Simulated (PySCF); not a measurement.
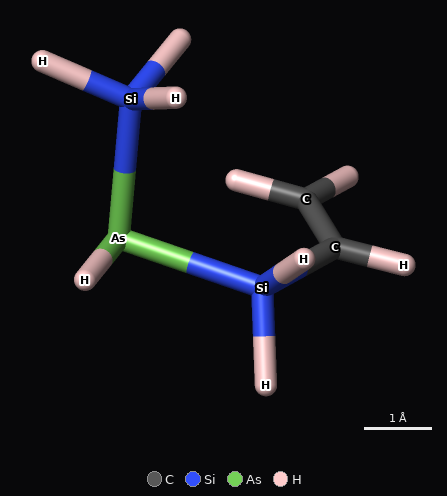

**Figure 1.** The structure as given in the input (stick view, seen at a tilt). Bond lengths as drawn: As–H 1.50 Å, As–Si 2.32 Å, C–C 1.32 Å, C–H 1.08 to 1.09 Å, C–Si 1.89 Å and H–Si 1.47 to 1.48 Å.

# C2H9AsSi2: excited-state calculation

- system: C2H9AsSi2
- method: TDA OPBE/def2-SVPD, vertical, gas phase, core orbitals frozen in the response (PySCF 2.14.0)

The run did not end well. The geometry comes from this level: GFN2-xTB.

Input file
```
{"job": {"kind": "uv", "xc": "OPBE", "basis": "def2-SVPD", "nstates": 25, "ntriplets": 0, "tda": true, "scf": {"max_cycle": 5}}, "charge": 0, "multiplicity": 1}
C     -2.099925     0.681196     0.651413
C     -1.897528     0.287999    -0.593820
Si    -0.472960    -0.836761    -1.113839
As     0.788440    -1.354689     0.768868
Si     2.179529     0.497991     0.769181
H     -1.438395     0.370010     1.453908
H     -2.917590     1.322400     0.946100
H     -2.584130     0.622242    -1.360932
H      0.239798    -0.157181    -2.214752
H     -1.065205    -2.053871    -1.702644
H      1.758836    -2.181066    -0.029529
H      3.312662     0.268771     1.677352
H      1.451565     1.673988     1.266032
H      2.744225     0.858499    -0.539503
```

The first line tells a small driver script what to run in PySCF; the rest is the geometry in Å.

Machine: 1 CPU thread, shared host.

Launch command:
```bash
OMP_NUM_THREADS=1 python <driver script> task.json out
```

Output
```
final grid: 107696 points
cycle   1  E = -2896.4498159677  dE = -6.415e-01  |g| = 3.691e-01  |ddm| = 4.992e+00
cycle   2  E = -2896.4100715818  dE =  3.974e-02  |g| = 5.173e-01  |ddm| = 1.470e+00
cycle   3  E = -2896.4907929447  dE = -8.072e-02  |g| = 7.119e-02  |ddm| = 8.536e-01
cycle   4  E = -2896.4918166500  dE = -1.024e-03  |g| = 4.705e-02  |ddm| = 1.950e-01
cycle   5  E = -2896.4924180515  dE = -6.014e-04  |g| = 1.208e-02  |ddm| = 7.134e-02
SCF not converged, last energy = -2896.4924180515
```

Outcome

- outcome: not converged
- total energy: −2896.492418 hartree
- HOMO: −6.34 eV
- LUMO: −1.33 eV
- dipole moment: 0.47 D
- wall time: 13 s
- peak memory: 0.64 GiB

Diagnosis

Some settings of this run were drawn to be unusual or wrong. The run did not converge. At least one of its steps failed, so the values that rest on that step are not results. Spin–orbit coupling is left out, which matters for the heavy atoms.

Hardware: one thread of Arm Neoverse V1. The machine was shared with other jobs.
